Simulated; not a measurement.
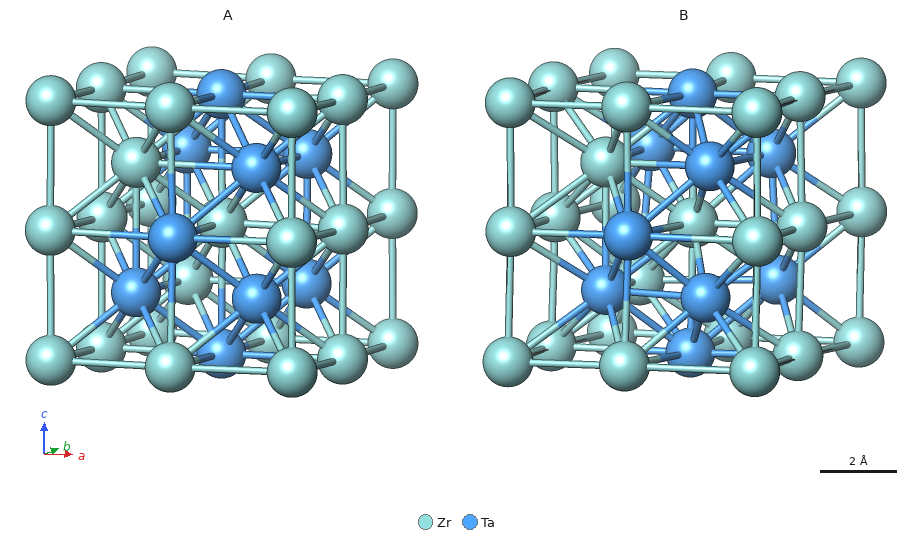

Two geometries of solid ZrTa (a generated structure, set up in P1) (coarse preliminary run), drawn at one scale. One is the start of a relaxation, the other its converged end. Style: ball-and-stick. Shown: the cell of the calculation, slightly off an axis.

The calculation used an electronic-structure code, DFT PBE, scalar-relativistic, plane waves, PAW. (plane-wave cutoff 420 eV; k-point mesh 2 × 2 × 2; occupations gaussian; smearing width 0.1 eV; mesh shifted by (0.5, 0.5, 0.5); no spin polarisation; cell and atoms relaxed; force threshold 0.04 eV/Å; at most 50 steps)

Which geometry has the lower energy?

Structure B is the relaxed one. Case: elements placed on the bcc lattice with unlike neighbours. Over 18 accepted moves (24 points after the start) the energy falls by 76.1 meV per atom. Largest force component: 0.67 eV/Å at the start, 0.028 eV/Å at the end. Pressure: −3.76 GPa at the start and −0.01 GPa at the end. The line search rejected the trial steps at points 1, 4, 10, 14, 22 of the run. The SCF was repeated once at an unchanged geometry on a basis and grid sized afresh for the cell, which shifted the energy by less than 0.05 meV per atom at most. The largest move relative to the cell is that of a Ta atom, 0.35 Å along [−3 −2 0]. By element the largest moves are Ta 0.35 Å, Zr 0.31 Å. The volume changes by −0.7 %, with a 6.935 → 7.033 Å (+1.4 %), b 6.935 → 6.815 Å (−1.7 %), c 6.935 → 6.921 Å (−0.2 %), α 90.0° → 89.4°, β 90.0° → 89.2°, γ 90.0° → 87.5°. Near-neighbour distances that change, for instance: Ta–Ta 3.478 → 2.992 Å, Ta–Zr 3.456 → 3.926 Å, Ta–Ta 3.486 → 3.020 Å, Ta–Zr 3.494 → 3.031 Å. The space group stays P1 (No. 1). The run took 2.3 min on 4 threads of AMD EPYC 7R43 64-Core Processor (Zen 3) (shared host), peak memory 1.1 GiB.

Limits of the set-up: the k-point mesh is coarse for a cell with partly filled bands.
